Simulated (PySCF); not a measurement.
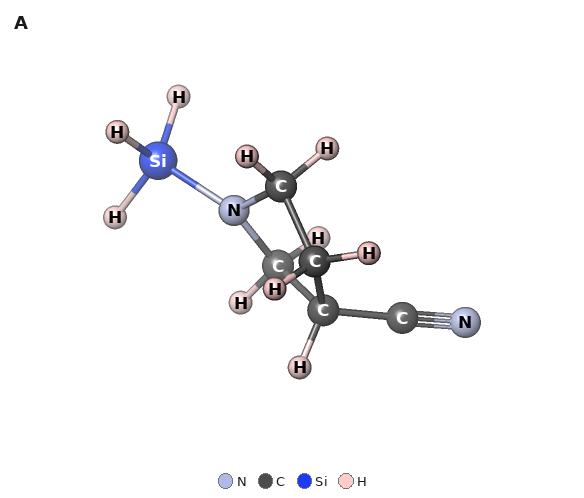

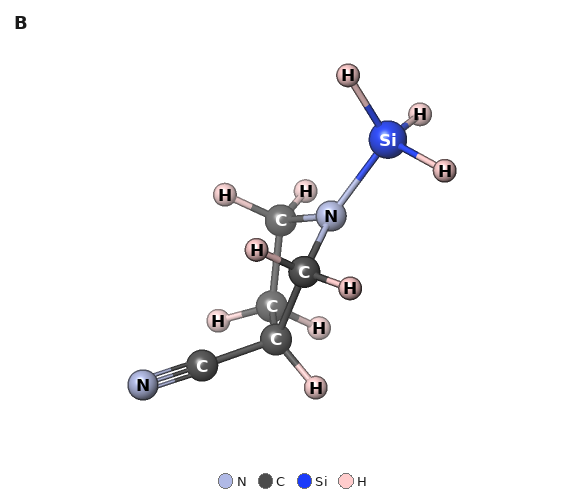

Atoms fade into the background with distance from the viewer. The geometry was computed by an optimisation with GFN2-xTB. No frequency run is at hand to confirm it as a minimum.

Are A and B the same structure? If not, how do they differ?

Answer. Yes. They are the same structure, C5H10N2Si (N#C[C@H]1CCN([SiH3])C1), seen from two directions: a rotation takes one into the other. The geometry is chiral (C1), so its mirror image would differ.

Run time: the TDDFT B3LYP/def2-SVPD run behind this (18 atoms in its input) took 52 s of wall time on one thread (processor not recorded).
